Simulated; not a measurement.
# Simulated STM of WGe2N4, 2 layers, AA', part 3 of 3

Wanted: filled- and empty-state images of WGe2N4, 2 layers, AA'.

Plane-wave DFT, PBE-D3(BJ), built-in PAW (the session's first sound run).

So far, decay constant at -2 V (Å⁻¹): step 3 (band densities for the images) 1.21.

**4. Another functional: hamiltonian.xc = "r2scan"**

This step: plane-wave DFT, r2SCAN, built-in PAW; Tersoff-Hamann images, but for the change named below.

The geometry is kept and the functional is r2SCAN; other changes against the main runs: but for the change named below files, cutoff 420 → 500 and no dispersion term, which doesn't act on the electrons.

input.yaml reads:

```yaml
crystal:
  lattice:
    - [2.9981597521, 0.0, 0.0]
    - [-1.4990798761, 2.5964825099, 0.0]
    - [0.0, 0.0, 34.6692057016]
  atoms:
    - { symbol: "N", position: [0.0, 0.0, 0.2451743508] }
    - { symbol: Ge, position: [0.3333333333, 0.6666666667, 0.2635033172] }
    - { symbol: "N", position: [0.3333333333, 0.6666666667, 0.3176514701] }
    - { symbol: W, position: [0.0, 0.0, 0.3529130177] }
    - { symbol: "N", position: [0.3333333333, 0.6666666667, 0.3881665584] }
    - { symbol: Ge, position: [0.3333333333, 0.6666666667, 0.4422688517] }
    - { symbol: "N", position: [0.0, 0.0, 0.4603400932] }
    - { symbol: "N", position: [0.3333333333, 0.6666666667, 0.5396599068] }
    - { symbol: Ge, position: [0.0, 0.0, 0.5577311483] }
    - { symbol: "N", position: [0.0, 0.0, 0.6118334416] }
    - { symbol: W, position: [0.3333333333, 0.6666666667, 0.6470869823] }
    - { symbol: "N", position: [0.0, 0.0, 0.6823485299] }
    - { symbol: Ge, position: [0.0, 0.0, 0.7364966828] }
    - { symbol: "N", position: [0.3333333333, 0.6666666667, 0.7548256492] }
kpoints:
  mp_grid: { grid: [24, 24, 1] }
hamiltonian:
  xc: r2scan
scf:
  occupations: { method: fermi_dirac, width: 0.05 }
  convergence: { dr2_threshold: 1.0e-09 }
  n_extra_bands: 22
efield:
  axis: 3
  dipole_correction: true
  ramp_position: 0.97
  ramp_width: 0.06
output:
  band_densities: [{ e_range: [-2.0, 0] }, { e_range: [0, 2.0] }]
  write_potential: true
  write_density: true
  volumetric_format: npy
```

Started as:

```sh
$ dft run input.yaml --threads 4 --pin off --max-ram 6144MiB --backend cpu --events-out ev --progress --plain --runs-dir out
```

Numbers of over 12 decimals in the logs are rounded to 6 here.

What it wrote:

```text
[...]
Crystal: 14 atoms, lattice volume = 269.888 Å³
Basis set: ecut = 500 eV, 6955 PW (Γ), exchange–correlation on 96×96×1024 points (64 copies of the dense FFT grid, shifted against one another)
Bands: 84, of which v1, the nominal top of the filled ones, is band 62 counted from 1 (61 counted from 0)
Symmetry: 6 space group operations
k-points: 61 of 576 (time reversal used)
[...]
SCF iter   1: F=—  HF=-41089.137553 eV  |F-HF|=—  |Δ(HF+E_count)|=         —  Δρ=7.73e-3  dr2=1.55e-1  dr2_τ=9.60e-1  ethr=1.77e-3  p=0.000 e·Å  D=3.92e-15 V/Å  ΔV_dip=-0.00 eV  dr2_dipole=2.58e-7  V_vac-E_F(+/−)=5.32/5.32 eV  ⟨swp⟩=7.3  Hψ=21631  notcnv=0  defer=383
[...]
SCF iter  15: F=-41089.427011 eV  HF=-41089.427011 eV  |F-HF|=4.00e-10  |Δ(HF+E_count)|=  3.06e-10  Δρ=1.17e-7  dr2=1.26e-10  dr2_τ=3.35e-12  ethr=1.00e-12  p=-0.000 e·Å  D=-5.03e-7 V/Å  ΔV_dip=0.00 eV  dr2_dipole=1.25e-11  V_vac-E_F(+/−)=4.73/4.73 eV  ⟨swp⟩=4.2  Hψ=11592  notcnv=0
SCF 1 converged in 15 iterations: F = -41089.427011 eV  dr2 = 1.26e-10
[...]
SCF converged after 15 iterations
an eigenvalue changed by more than its tolerance at an iteration that met the thresholds in force, so the SCF went on 2 times, its first undamped step at iteration 14: the last check found none over its tolerance
Free energy (F): -41089.427011 eV
[...]
Internal energy: -41089.427011 eV  (E = F + TS)
E sigma→0 (E₀):  -41089.427011 eV
Entropy (-TS):   -0.000000 eV (-0.000 meV/atom)
Fermi energy:    6.177565 eV
Dipole field:    D = 0.000004 V/Å  (p = 0.000005 e·Å, saw-weighted, corrected)
Work function:   Φ+ = 4.7346 eV   Φ− = 4.7347 eV
[...]
--- Band table (eV; the first three rows and the last of 61) ---
  k-point 0: bands = [... 58 lower, 2.7853, 3.3634, 5.1584, 5.3841, 7.6383, 7.7182, 7.7888, 7.9355, ... 18 higher]
  k-point 1: bands = [... 58 lower, 2.8942, 3.3851, 5.1964, 5.3918, 7.6716, 7.7430, 7.7468, 7.9312, ... 18 higher]
  k-point 2: bands = [... 58 lower, 3.0063, 3.4036, 5.2301, 5.3548, 7.5632, 7.7039, 7.8914, 8.0679, ... 18 higher]
  k-point 60: bands = [... 58 lower, 3.0867, 3.0867, 4.7159, 4.7208, 6.9230, 6.9230, 9.1953, 9.2516, ... 18 higher]
--- Band densities, each state counted as filled ---
  window                                       electrons  max residual (eV)  cut levels
  e_range: [-2, 0]                              1.895833             1.9e-6           0
  e_range: [0, 2]                               4.152778             4.1e-4           0
```

It took 1.9 min on 4 threads of Arm Neoverse V2, shared host; peak memory 2.5 GiB; 7.4 min of CPU time.

Numbers from this step:

| Quantity | Value |
| --- | --- |
| dipole along the normal | 5.37e-6 e·Å |
| decay constant at -2 V | 1.236 Å⁻¹ |
| decay constant at +2 V | 0.9645 Å⁻¹ |

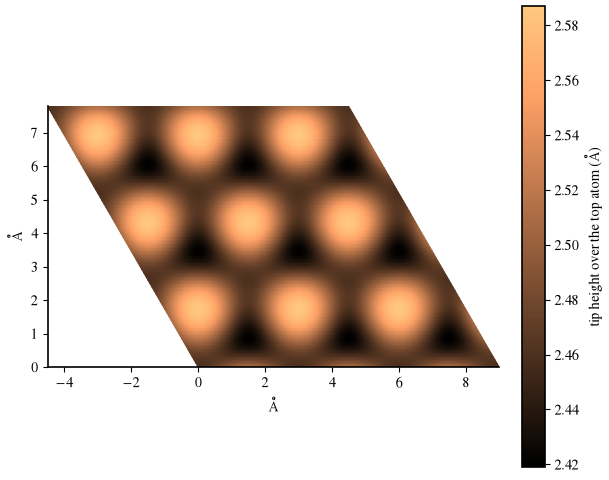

Tip height over the top atom over a1 and a2. Constant current at the density 1.513e-05 e/Å^3, sample bias -2 V. The cell is repeated, with its origin at the lower left corner.

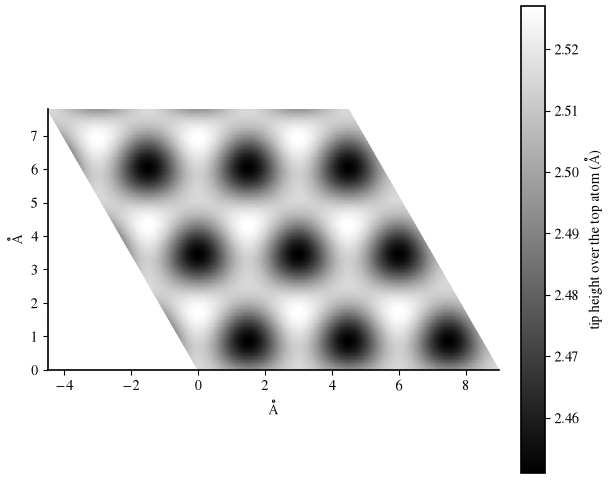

Tip height over the top atom over a1 and a2. Constant current at the density 2.534e-04 e/Å^3, sample bias +2 V. The cell is repeated, with its origin at the lower left corner.

The gap is 1.53 eV.

**5. Another functional: hamiltonian.xc = "rpbe"**

This step: plane-wave DFT, RPBE, built-in PAW; Tersoff-Hamann images, but for the change named below.

The geometry is kept and the functional is RPBE; other changes against the main runs: but for the change named below files and no dispersion term, which doesn't act on the electrons.

input.yaml, as its differences from that of step 4:

```diff
@@ -23,3 +23,3 @@
 hamiltonian:
-  xc: r2scan
+  xc: rpbe
 scf:
```

What it wrote:

```text
[...]
Crystal: 14 atoms, lattice volume = 269.888 Å³
Basis set: ecut = 420 eV, 5107 PW (Γ)
Bands: 84, of which v1, the nominal top of the filled ones, is band 62 counted from 1 (61 counted from 0)
Symmetry: 6 space group operations
k-points: 61 of 576 (time reversal used)
[...]
SCF iter   1: F=—  HF=-41084.432913 eV  |F-HF|=—  |Δ(HF+E_count)|=         —  Δρ=5.05e-3  dr2=1.50e-1  ethr=1.77e-3  p=-0.000 e·Å  D=-7.76e-15 V/Å  ΔV_dip=0.00 eV  dr2_dipole=2.33e-10  V_vac-E_F(+/−)=5.10/5.10 eV  ⟨swp⟩=7.3  Hψ=22548  notcnv=0  defer=348
[...]
SCF iter  12: F=-41084.424437 eV  HF=-41084.424437 eV  |F-HF|=1.46e-10  |Δ(HF+E_count)|=  3.71e-10  Δρ=2.55e-7  dr2=3.72e-10  ethr=1.00e-12  p=0.000 e·Å  D=8.79e-7 V/Å  ΔV_dip=-0.00 eV  dr2_dipole=5.20e-11  V_vac-E_F(+/−)=4.44/4.44 eV  ⟨swp⟩=2.2  Hψ=9049  notcnv=0
SCF 1 converged in 12 iterations: F = -41084.424437 eV  dr2 = 3.72e-10
[...]
SCF converged after 12 iterations
Free energy (F): -41084.424437 eV
[...]
Internal energy: -41084.424437 eV  (E = F + TS)
E sigma→0 (E₀):  -41084.424437 eV
Entropy (-TS):   -0.000000 eV (-0.000 meV/atom)
Fermi energy:    6.449060 eV
Dipole field:    D = -0.000007 V/Å  (p = -0.000011 e·Å, saw-weighted, corrected)
Work function:   Φ+ = 4.4382 eV   Φ− = 4.4379 eV
[...]
--- Band table (eV; the first three rows and the last of 61) ---
  k-point 0: bands = [... 58 lower, 3.2266, 3.7802, 5.4248, 5.6560, 7.5992, 7.6678, 7.7932, 7.9061, ... 18 higher]
  k-point 1: bands = [... 58 lower, 3.3319, 3.8028, 5.4736, 5.6740, 7.6703, 7.7172, 7.7289, 7.8967, ... 18 higher]
  k-point 2: bands = [... 58 lower, 3.4425, 3.8230, 5.5312, 5.6589, 7.6016, 7.7179, 7.8574, 8.0284, ... 18 higher]
  k-point 60: bands = [... 58 lower, 3.5299, 3.5300, 5.0632, 5.0679, 7.1729, 7.1730, 9.2393, 9.2843, ... 18 higher]
--- Band densities, each state counted as filled ---
  window                                       electrons  max residual (eV)  cut levels
  e_range: [-2, 0]                              2.458333             3.0e-6           0
  e_range: [0, 2]                               5.340278             5.0e-4           0
```

Elapsed: 52 s, on 4 threads; peak memory 1.8 GiB.

Numbers from this step:

| Quantity | Value |
| --- | --- |
| dipole along the normal | -1.11e-5 e·Å |
| decay constant at -2 V | 1.185 Å⁻¹ |
| decay constant at +2 V | 0.9376 Å⁻¹ |

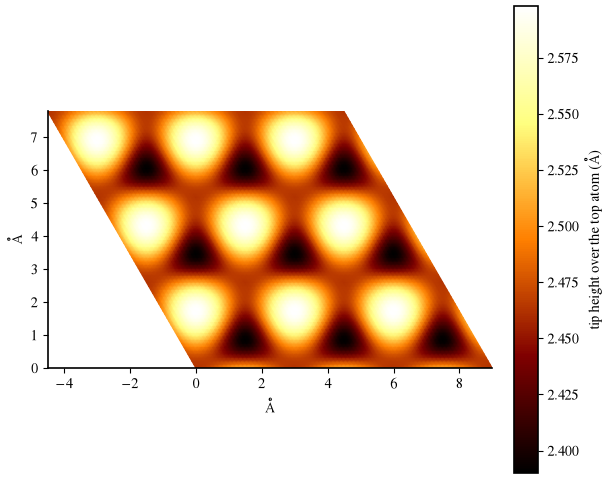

Tip height over the top atom over a1 and a2. Constant current at the density 2.361e-05 e/Å^3, sample bias -2 V. The cell is repeated, with its origin at the lower left corner.

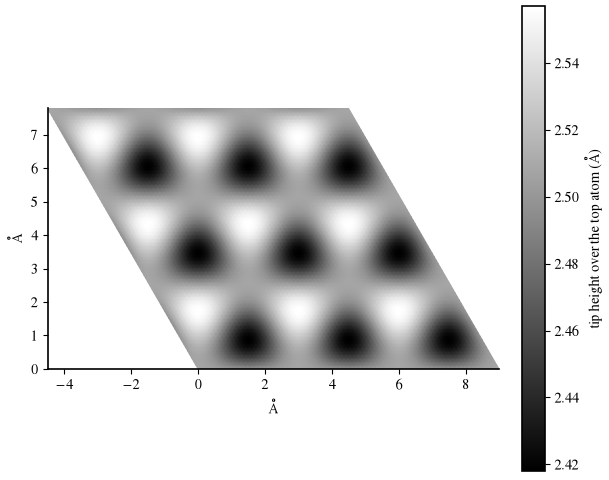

Tip height over the top atom over a1 and a2. Constant current at the density 5.176e-04 e/Å^3, sample bias +2 V. The cell is repeated, with its origin at the lower left corner.

The gap is 1.50 eV.

**6. A changed input**

This step: plane-wave DFT, PBE-D3(BJ), built-in PAW; Tersoff-Hamann images.

A run with a changed input: it repeats the earlier run that gave the images with kpoints.mp_grid.grid from [24, 24, 1] to [6, 6, 1]; its output block differs too.

input.yaml, as its differences from that of step 5:

```diff
@@ -21,5 +21,6 @@
 kpoints:
-  mp_grid: { grid: [24, 24, 1] }
+  mp_grid: { grid: [6, 6, 1] }
 hamiltonian:
-  xc: rpbe
+  xc: pbe
+  dispersion: d3bj
 scf:
```

What it wrote:

```text
[...]
Crystal: 14 atoms, lattice volume = 269.888 Å³
Basis set: ecut = 420 eV, 5107 PW (Γ)
Bands: 84, of which v1, the nominal top of the filled ones, is band 62 counted from 1 (61 counted from 0)
Symmetry: 6 space group operations
k-points: 7 of 36 (time reversal used)
[...]
SCF iter   1: F=—  HF=-41028.042625 eV  |F-HF|=—  |Δ(HF+E_count)|=         —  Δρ=4.84e-3  dr2=1.46e-1  ethr=1.77e-3  p=-0.000 e·Å  D=-7.76e-15 V/Å  ΔV_dip=0.00 eV  dr2_dipole=2.09e-7  V_vac-E_F(+/−)=5.27/5.27 eV  ⟨swp⟩=7.3  Hψ=2550  notcnv=0  defer=49
[...]
SCF iter  12: F=-41028.031660 eV  HF=-41028.031660 eV  |F-HF|=5.02e-10  |Δ(HF+E_count)|=  1.89e-10  Δρ=3.75e-7  dr2=6.84e-10  ethr=1.00e-12  p=-0.000 e·Å  D=-1.35e-6 V/Å  ΔV_dip=0.00 eV  dr2_dipole=1.35e-10  V_vac-E_F(+/−)=4.67/4.67 eV  ⟨swp⟩=12.7  Hψ=2598  notcnv=0
SCF 1 converged in 12 iterations: F = -41028.031660 eV  dr2 = 6.84e-10
[...]
SCF converged after 12 iterations
Free energy (F): -41028.031660 eV
[...]
Internal energy: -41028.031660 eV  (E = F + TS)
E sigma→0 (E₀):  -41028.031660 eV
Entropy (-TS):   -0.000000 eV (-0.000 meV/atom)
Fermi energy:    6.231436 eV
Dipole field:    D = 0.000012 V/Å  (p = 0.000018 e·Å, saw-weighted, corrected)
Work function:   Φ+ = 4.6666 eV   Φ− = 4.6670 eV
[...]
--- Band table (eV; the first three rows and the last of 7) ---
  k-point 0: bands = [... 58 lower, 3.0804, 3.6528, 5.2677, 5.5060, 7.4318, 7.5024, 7.6341, 7.7439, ... 18 higher]
  k-point 1: bands = [... 58 lower, 3.2978, 3.5870, 5.1047, 5.1166, 7.4552, 7.6284, 7.9384, 8.0997, ... 18 higher]
  k-point 2: bands = [... 58 lower, 2.8575, 3.0725, 4.2173, 4.2503, 7.7535, 7.8434, 8.1601, 8.2773, ... 18 higher]
  k-point 6: bands = [... 58 lower, 3.4111, 3.4111, 4.9175, 4.9225, 7.0256, 7.0256, 9.0524, 9.1227, ... 18 higher]
--- Band densities, each state counted as filled ---
  window                                       electrons  max residual (eV)  cut levels
  e_range: [-2, 0]                              3.333333             2.9e-6           0
  e_range: [0, 2]                               5.444444             3.3e-4           0
```

Run time: 5.7 s. Hardware: 4 threads; peak memory 0.81 GiB.

| quantity | this run | earlier run | difference |
| --- | --- | --- | --- |
| decay constant at -2 V (Å⁻¹) | 1.225 | 1.206 | 0.019 |
| corrugation at -2 V, setpoint from 2.5 Å (Å) | 0.2571 | 0.2095 | 0.048 |
| decay constant at +2 V (Å⁻¹) | 0.9722 | 0.9676 | 0.0046 |
| corrugation at +2 V, setpoint from 2.5 Å (Å) | 0.1298 | 0.1378 | -0.0080 |

What moves beyond 0.01 in its unit (for the dipole 0.5 % and 5e-5 e·Å, for corrugations under 0.1 Å a tenth of their size): corrugation at -2 V, setpoint from 2.5 Å (+0.0476 Å) and decay constant at -2 V (+0.0192 Å⁻¹).

The change shows in the results, which are not taken further.

**7. Varying the input: scf.algorithm = "density_mixing"**

Another changed input: it repeats the earlier run that gave the images with scf.algorithm to density_mixing; its output block differs too.

input.yaml, as its differences from that of step 6:

```diff
@@ -21,3 +21,3 @@
 kpoints:
-  mp_grid: { grid: [6, 6, 1] }
+  mp_grid: { grid: [24, 24, 1] }
 hamiltonian:
@@ -29,2 +29,3 @@
   n_extra_bands: 22
+  algorithm: density_mixing
 efield:
```

What it wrote:

```text
[...]
Crystal: 14 atoms, lattice volume = 269.888 Å³
Basis set: ecut = 420 eV, 5107 PW (Γ)
Bands: 84, of which v1, the nominal top of the filled ones, is band 62 counted from 1 (61 counted from 0)
Symmetry: 6 space group operations
k-points: 61 of 576 (time reversal used)
[...]
SCF iter   1: F=—  HF=-41028.054256 eV  |F-HF|=—  |Δ(HF+E_count)|=         —  Δρ=4.80e-3  dr2=1.45e-1  ethr=1.77e-3  p=-0.000 e·Å  D=-7.76e-15 V/Å  ΔV_dip=0.00 eV  dr2_dipole=1.54e-10  V_vac-E_F(+/−)=5.20/5.20 eV  ⟨swp⟩=7.3  Hψ=22274  notcnv=0  defer=383
[...]
SCF iter  11: F=-41028.044534 eV  HF=-41028.044534 eV  |F-HF|=8.29e-10  |Δ(HF+E_count)|=   2.79e-9  Δρ=3.92e-7  dr2=8.65e-10  ethr=1.00e-12  p=-0.000 e·Å  D=-9.19e-7 V/Å  ΔV_dip=0.00 eV  dr2_dipole=5.89e-11  V_vac-E_F(+/−)=4.60/4.60 eV  ⟨swp⟩=15.0  Hψ=22222  notcnv=0
SCF 1 converged in 11 iterations: F = -41028.044534 eV  dr2 = 8.65e-10
[...]
SCF converged after 11 iterations
Free energy (F): -41028.044534 eV
[...]
Internal energy: -41028.044534 eV  (E = F + TS)
E sigma→0 (E₀):  -41028.044534 eV
Entropy (-TS):   -0.000000 eV (-0.000 meV/atom)
Fermi energy:    6.301589 eV
Dipole field:    D = 0.000008 V/Å  (p = 0.000012 e·Å, saw-weighted, corrected)
Work function:   Φ+ = 4.5968 eV   Φ− = 4.5970 eV
[...]
--- Band table (eV; the first three rows and the last of 61) ---
  k-point 0: bands = [... 58 lower, 3.0793, 3.6516, 5.2675, 5.5058, 7.4308, 7.5012, 7.6336, 7.7436, ... 18 higher]
  k-point 1: bands = [... 58 lower, 3.1898, 3.6752, 5.3182, 5.5250, 7.5016, 7.5532, 7.5682, 7.7316, ... 18 higher]
  k-point 2: bands = [... 58 lower, 3.3040, 3.6970, 5.3799, 5.5122, 7.4374, 7.5564, 7.6890, 7.8608, ... 18 higher]
  k-point 60: bands = [... 58 lower, 3.4098, 3.4098, 4.9152, 4.9201, 7.0259, 7.0260, 9.0519, 9.1212, ... 18 higher]
--- Band densities, each state counted as filled ---
  window                                       electrons  max residual (eV)  cut levels
  e_range: [-2, 0]                              2.458333             3.3e-6           0
  e_range: [0, 2]                               5.486111             4.8e-4           0
```

Run time: 49 s. Hardware: 4 threads; peak memory 1.8 GiB; 3.3 min of CPU time.

This step gave:

```
dipole along the normal : 1.19e-5 e·Å
decay constant at -2 V  : 1.206 Å⁻¹
decay constant at +2 V  : 0.9675 Å⁻¹
```

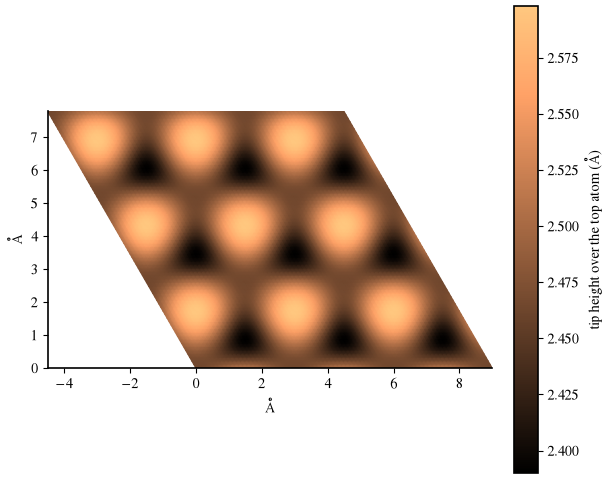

Tip height over the top atom over a1 and a2. Constant current at the density 2.144e-05 e/Å^3, sample bias -2 V. The cell is repeated, with its origin at the lower left corner.

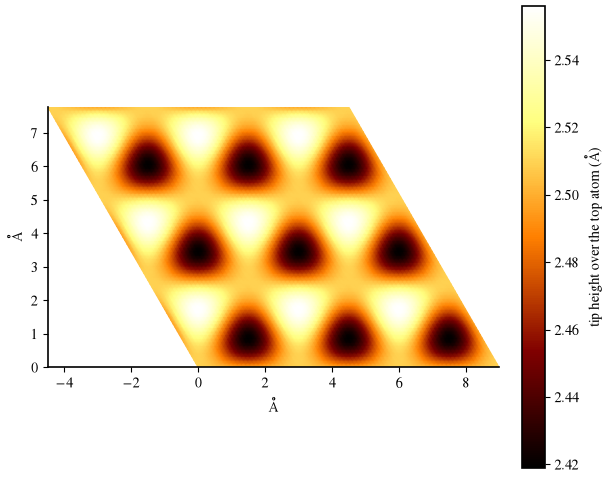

Tip height over the top atom over a1 and a2. Constant current at the density 4.489e-04 e/Å^3, sample bias +2 V. The cell is repeated, with its origin at the lower left corner.

| quantity | this run | earlier run | difference |
| --- | --- | --- | --- |
| decay constant at -2 V (Å⁻¹) | 1.206 | 1.206 | -8.6e-9 |
| corrugation at -2 V, setpoint from 2.5 Å (Å) | 0.2095 | 0.2095 | -1.3e-10 |
| decay constant at +2 V (Å⁻¹) | 0.9675 | 0.9676 | -5.0e-5 |
| corrugation at +2 V, setpoint from 2.5 Å (Å) | 0.1377 | 0.1378 | -4.8e-5 |

Nothing in the table moves by 0.01 in its unit.

**8. Summary of results**

| Property | Result |
| --- | --- |
| filled states, sample bias -1.2 V, setpoint the mean density at 2.5 Å | corrugation 0.12 Å, highest over N |
| filled states, sample bias -1.2 V, setpoint the mean density at 4 Å | corrugation 0.016 Å, highest over N |
| filled states, sample bias -2 V, setpoint the mean density at 2.5 Å | corrugation 0.21 Å, highest over N |
| filled states, sample bias -2 V, setpoint the mean density at 4 Å | corrugation 0.030 Å, highest over N |
| filled states, sample bias -2.8 V, setpoint the mean density at 2.5 Å | corrugation 0.23 Å, highest over N |
| filled states, sample bias -2.8 V, setpoint the mean density at 4 Å | corrugation 0.039 Å, highest over N |
| empty states, sample bias +1.2 V, setpoint the mean density at 2.5 Å | corrugation 0.048 Å, highest over Ge |
| empty states, sample bias +1.2 V, setpoint the mean density at 4 Å | corrugation 0.0039 Å, too flat to name a site |
| empty states, sample bias +2 V, setpoint the mean density at 2.5 Å | corrugation 0.14 Å, highest over N |
| empty states, sample bias +2 V, setpoint the mean density at 4 Å | corrugation 0.028 Å, highest over N |
| empty states, sample bias +2.8 V, setpoint the mean density at 2.5 Å | corrugation 0.12 Å, highest over Ge |
| empty states, sample bias +2.8 V, setpoint the mean density at 4 Å | corrugation 0.024 Å, highest over N |

The bright spots lie over N in the filled states and over Ge or, by bias and height, over N in the empty states, with corrugations from 0.0039 to 0.23 Å. Between 3 and 5 Å the density falls as exp(−2κz) with κ from 0.95 to 1.29 Å⁻¹, so the current drops by a factor of 6.7 to 13 per ångström. Biases count from the Fermi level of the run, which lies in the gap, so windows that don't reach a band edge give no image. The Tersoff-Hamann model takes an s-wave tip and leaves out forces between tip and sample. Images nearer than 3 Å are at the edge of what it can describe. Spin-orbit coupling is left out, which matters for the bands of elements this heavy. The outer anions sit over the metal atoms, one of several polytypes of such layers and not the lowest for every compound.

[Logs are printed without paths, hosts, clocks, repeated set-up lines and the standing remarks that a program may print on its own settings, such as how far it seeks lower states.]

[Hosts, paths, dates, database ids (printed as entryN), source tags and the programs' standing remarks are cut or masked in the printed files.]
